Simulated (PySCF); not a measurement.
# Run report: C3H10F2Si2, NMR shielding calculation

System: C3H10F2Si2.
Method: GIAO PBE0/pcSseg-1 NMR shielding, non-relativistic, gas phase (PySCF 2.14.0).

The geometry comes from this level: GFN2-xTB. Figures and captions count atoms from 1; the log counts them from 0 in places.

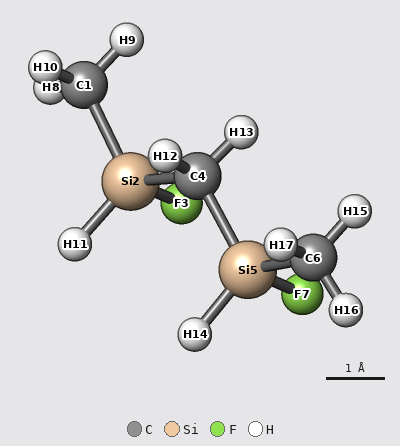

Figure 1. The structure as given in the input (ball-and-stick view, seen at a tilt; atoms are numbered from 1 in the order of the input).

### Input
```
{"job": {"xc": "PBE0", "basis": "pcSseg-1", "kind": "nmr", "pop": false}, "charge": 0, "multiplicity": 1}
C      3.136487    -0.123412     0.439543
Si     1.539555    -0.977045    -0.115262
F      1.343458    -2.259811     0.847033
C      0.033033     0.154950     0.095605
Si    -1.624273    -0.605977    -0.423768
C     -3.057950     0.604590    -0.166996
F     -1.915669    -1.876369     0.530802
H      3.973000    -0.815042     0.407157
H      3.059105     0.245610     1.458888
H      3.382964     0.719652    -0.197869
H      1.639485    -1.552321    -1.451990
H      0.195600     1.071125    -0.469889
H     -0.034485     0.454723     1.142987
H     -1.596598    -1.174358    -1.766778
H     -3.095354     0.968529     0.856386
H     -4.009077     0.124057    -0.375739
H     -2.976279     1.467516    -0.820020
```

The first line tells a small driver script what to run in PySCF; the rest is the geometry in Å.

Machine: 1 CPU thread, shared host.

Command:
```bash
OMP_NUM_THREADS=1 python <driver script> task.json out
```

### What the program printed
```
coarse grid: 14880 points
cycle   1  E = -898.3489800670  dE =  3.145e-01  |g| = 8.590e-01  |ddm| = 3.567e+00
cycle   2  E = -898.2464461638  dE =  1.025e-01  |g| = 1.208e+00  |ddm| = 1.587e+00
cycle   3  E = -898.4841167835  dE = -2.377e-01  |g| = 1.146e-01  |ddm| = 9.797e-01
cycle   4  E = -898.4865829871  dE = -2.466e-03  |g| = 2.961e-02  |ddm| = 9.917e-02
cycle   5  E = -898.4867808827  dE = -1.979e-04  |g| = 4.600e-03  |ddm| = 3.154e-02
cycle   6  E = -898.4867866325  dE = -5.750e-06  |g| = 1.284e-03  |ddm| = 7.133e-03
final grid: 134408 points
cycle   7  E = -898.5363334771  dE = -3.206e-05  |g| = 7.295e-03  |ddm| = 1.781e-02
cycle   8  E = -898.5363286672  dE =  4.810e-06  |g| = 8.441e-03  |ddm| = 1.230e-02
cycle   9  E = -898.5363468489  dE = -1.818e-05  |g| = 6.086e-04  |ddm| = 6.866e-03
cycle  10  E = -898.5363469011  dE = -5.219e-08  |g| = 2.431e-04  |ddm| = 6.169e-04
cycle  11  E = -898.5363469100  dE = -8.895e-09  |g| = 3.675e-05  |ddm| = 1.735e-04
cycle  12  E = -898.5363469102  dE = -2.124e-10  |g| = 1.255e-05  |ddm| = 4.294e-05
```

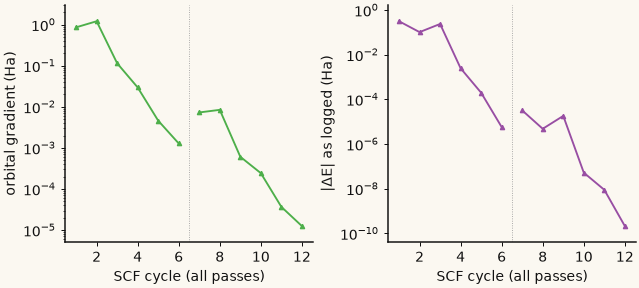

Figure 2. Convergence of the self-consistent field: orbital gradient and size of the energy change against the SCF cycle. The dotted line marks the change from a coarse to the final integration grid. The first 6 cycles use a coarse grid, the final grid takes over at cycle 7, and the field converges after 12 cycles in all.

```
converged SCF energy = -898.5363469102

GIAO shielding tensors (ppm)
atom      isotropic    diamagn.    paramagn.     s11        s22        s33       span
  0 C      184.889     254.364     -69.475    173.786    186.345    194.536     20.750
  1 Si     326.514     879.050    -552.535    280.440    331.547    367.556     87.116
  2 F      370.448     469.457     -99.009    348.469    377.332    385.542     37.072
  3 C      179.523     265.720     -86.196    162.944    186.438    189.188     26.244
  4 Si     326.518     879.088    -552.570    280.455    331.510    367.589     87.133
  5 C      184.897     254.435     -69.538    173.773    186.366    194.552     20.779
  6 F      370.460     469.491     -99.030    348.529    377.316    385.536     37.008
  7 H       31.101      27.281       3.819     26.668     28.023     38.611     11.943
  8 H       31.203      31.356      -0.153     27.102     29.419     37.087      9.985
  9 H       31.853      31.062       0.792     27.640     29.394     38.526     10.885
 10 H       26.307      30.005      -3.698     23.685     24.400     30.836      7.152
 11 H       32.478      36.296      -3.818     27.204     31.403     38.826     11.622
 12 H       31.165      36.276      -5.111     26.798     30.676     36.021      9.223
 13 H       26.308      30.039      -3.731     23.684     24.403     30.837      7.153
 14 H       31.205      31.402      -0.198     27.105     29.418     37.091      9.986
 15 H       31.101      27.387       3.714     26.668     28.021     38.614     11.946
 16 H       31.856      31.124       0.731     27.640     29.401     38.526     10.886
```

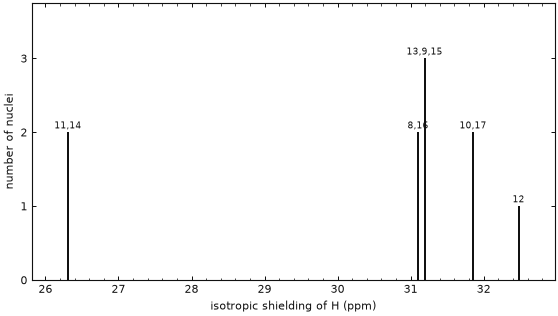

Figure 3. Isotropic shieldings of the hydrogen nuclei in this fixed geometry, labelled by atom number; shielding grows to the right, so chemical shift grows to the left. The least shielded is H11 (26.3 ppm), the most shielded H12 (32.5 ppm).

### Results in brief

```json
{"quantity": "outcome", "value": "converged"}
{"quantity": "total energy", "value": "−898.536347 hartree"}
{"quantity": "HOMO", "value": "−8.44 eV"}
{"quantity": "LUMO", "value": "0.81 eV"}
{"quantity": "dipole moment", "value": "3.76 D"}
{"quantity": "isotropic shielding, C", "value": "179.5 to 184.9 ppm"}
{"quantity": "isotropic shielding, Si", "value": "326.5 ppm"}
{"quantity": "isotropic shielding, F", "value": "370.4 ppm"}
{"quantity": "isotropic shielding, H", "value": "26.3 to 32.5 ppm"}
{"quantity": "wall time", "value": "21 s"}
{"quantity": "peak memory", "value": "1.1 GiB"}
```

Hardware: one thread of Arm Neoverse V1. The machine was shared with other jobs.
